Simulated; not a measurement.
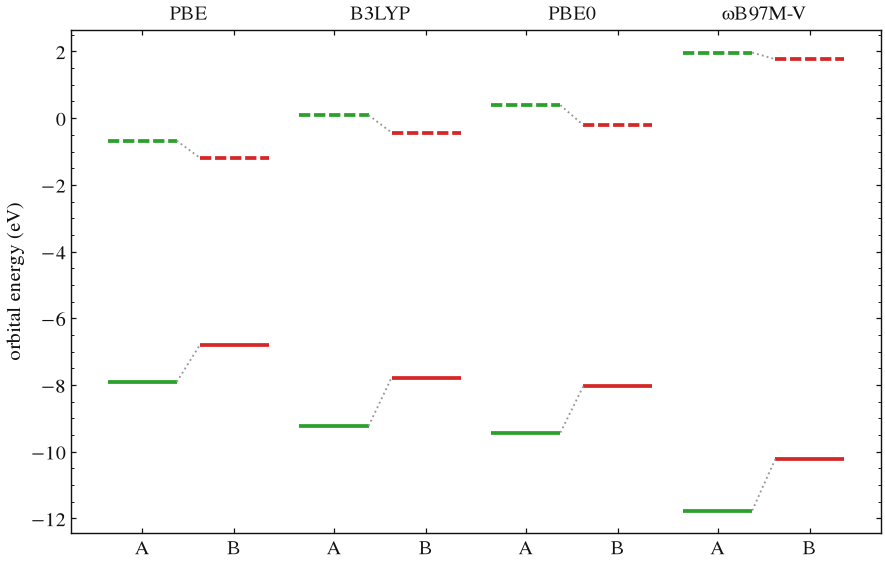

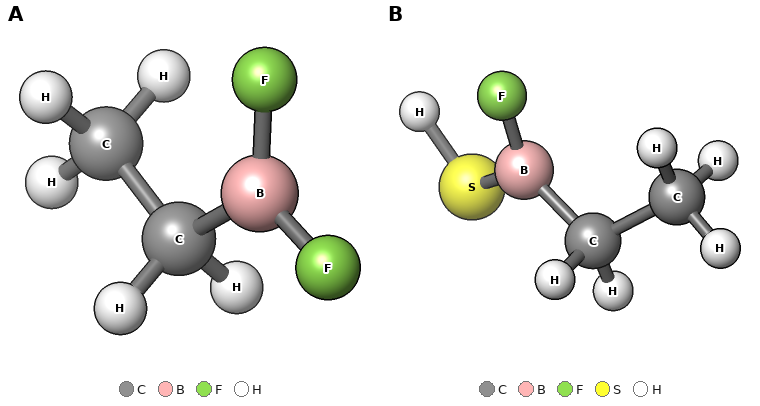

One change: A, C₂H₅BF₂ (SMILES CCB(F)F), becomes B, C₂H₆BFS (SMILES CCB(F)S). F on B is replaced by SH. HOMO (solid) and LUMO (dashed) computed in def2-TZVPP at PBE0-D4/def2-TZVP geometries, both minima by their frequencies, gas phase. Empty levels above zero depend strongly on the basis.

What does the change do to HOMO and LUMO?

PBE: the HOMO rises by 1.10 eV, the LUMO falls by 0.51 eV, and the separation goes from 7.23 to 5.62 eV. B3LYP: the HOMO rises by 1.45 eV, the LUMO falls by 0.52 eV, and the separation goes from 9.32 to 7.34 eV. PBE0: the HOMO rises by 1.40 eV, the LUMO falls by 0.60 eV, and the separation goes from 9.82 to 7.82 eV. ωB97M-V: the HOMO rises by 1.54 eV, the LUMO falls by 0.20 eV, and the separation goes from 13.73 to 11.99 eV.

Do the functionals agree on the effect?

They agree on the direction for both levels; the HOMO shift lies between 1.10 and 1.54 eV and the LUMO shift between −0.60 and −0.20 eV, while the separations themselves differ by up to 6.5 eV between functionals.

Caveats: one conformer of each flexible molecule.
